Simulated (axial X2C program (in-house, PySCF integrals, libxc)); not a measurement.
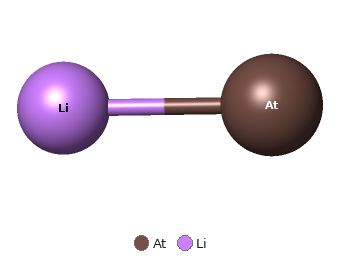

Figure 1. The molecule at the reference distance of 2.496 Å.

**AtLi: relativistic diatomic calculation**

AtLi, single determinant with Ω = 0. Computed at this level: PBE0, two-component X2C with atomic mean-field Coulomb and Gaunt terms, At dyall-cv3z, Li dyall-cv3z (cores contracted) (axial X2C program (in-house, PySCF integrals, libxc)).

The program's output:
```
two-component X2C + atomic mean field  PBE0
basis functions 189  fitting functions 1005  grid points 5085
iter        total energy     max residual
   1     -22892.282976296     5.03e-05
   2     -22892.282976296     6.78e-07
converged
one-electron -31330.12457475  Coulomb 8829.80064108  exact exchange -104.16356547  xc functional -318.88725092  nuclear repulsion 54.06257563  atomic mean-field constant -22.97080187
```

The points of the curve:

```
R (Å)    E (hartree)  dipole (D; origin at the first atom, positive when the second is positive)  highest filled (eV)  lowest empty (eV)
2.171  −22892.268956                                                                        5.71                −5.68              −1.40
2.271  −22892.277068                                                                        6.04                −5.57              −1.45
2.346  −22892.280576                                                                        6.29                −5.49              −1.50
2.421  −22892.282447                                                                        6.55                −5.41              −1.55
2.496  −22892.282976                                                                        6.81                −5.34              −1.60
2.583  −22892.282304                                                                        7.12                −5.26              −1.67
2.671  −22892.280592                                                                        7.43                −5.19              −1.74
2.783  −22892.277247                                                                        7.84                −5.10              −1.83
2.920  −22892.272051                                                                        8.33                −5.00              −1.95
3.120  −22892.263293                                                                        9.04                −4.87              −2.13
```

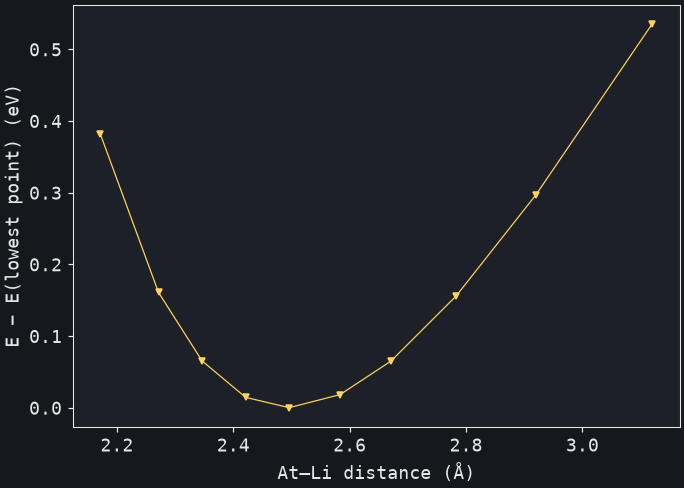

Figure 2. Energy at 10 bond lengths, for one set of occupations held fixed; the line joins the points. A polynomial of degree 6 through 9 points gives rₑ = 2.494 Å, ωₑ = 449.2 cm⁻¹, ωₑxₑ = 2.6 cm⁻¹ and Bₑ = 0.3991 cm⁻¹. The minimum lies 2.63 eV below At + Li, each computed as one determinant at the same level.

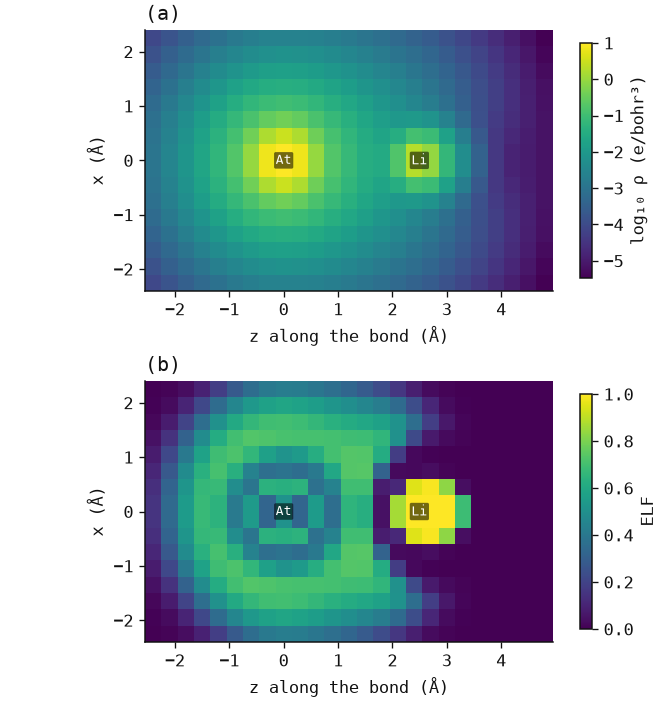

Figure 3. (a) electron density on a logarithmic scale; (b) electron localisation function, in a plane that holds the axis, at 2.50 Å, on points 0.3 Å apart (one half computed, the other mirrored); the structure near the nuclei is finer than these points.

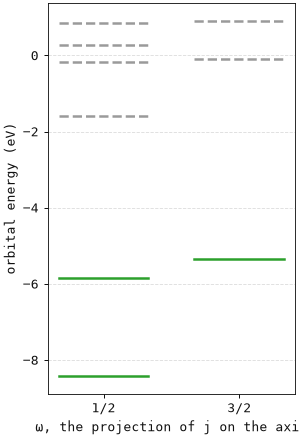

Figure 4. Orbital energies near the frontier at 2.50 Å, filled (solid) and empty (dashed); the Kramers partners at −ω are degenerate and not drawn. The highest filled spinor (3/2; 87 % At p, 9 % Li p) lies at −5.34 eV, the lowest empty one (1/2; 71 % Li s, 24 % Li p) at −1.60 eV.

The input:
```
{"zs": [85, 3], "q": 0, "bas": ["dyall-cv3z", "dyall-cv3z"], "levels": ["PBE0", "HF", "B97-3"], "cc": true, "r0": 2.8, "thr": -1.0, "nmax": 90, "npts": 10, "nst": 2, "ntry": 6}
```

The line is the task of a batch: nuclear charges, charge, bases, the levels to run, a first guess of the distance and further settings. This report covers PBE0 with spin-orbit coupling. The log is that of the reference distance 2.496 Å, started from orbitals converged before.

Launched within a batch (the task file carries these settings):
```bash
python <driver script> task.json out
```

Results in brief:

```
                 quantity                                                                 value
                  outcome                                                             converged
           bond length rₑ                                                               2.494 Å
                       ωₑ                                                            449.2 cm⁻¹
    energy at the minimum                                                  −22892.28298 hartree
depth below the fragments                                                               2.63 eV
                 hardware  1 thread of Arm Neoverse N1, 16 GiB of memory available, shared host
                wall time                                                                  10 s
              peak memory                                                              0.48 GiB
```
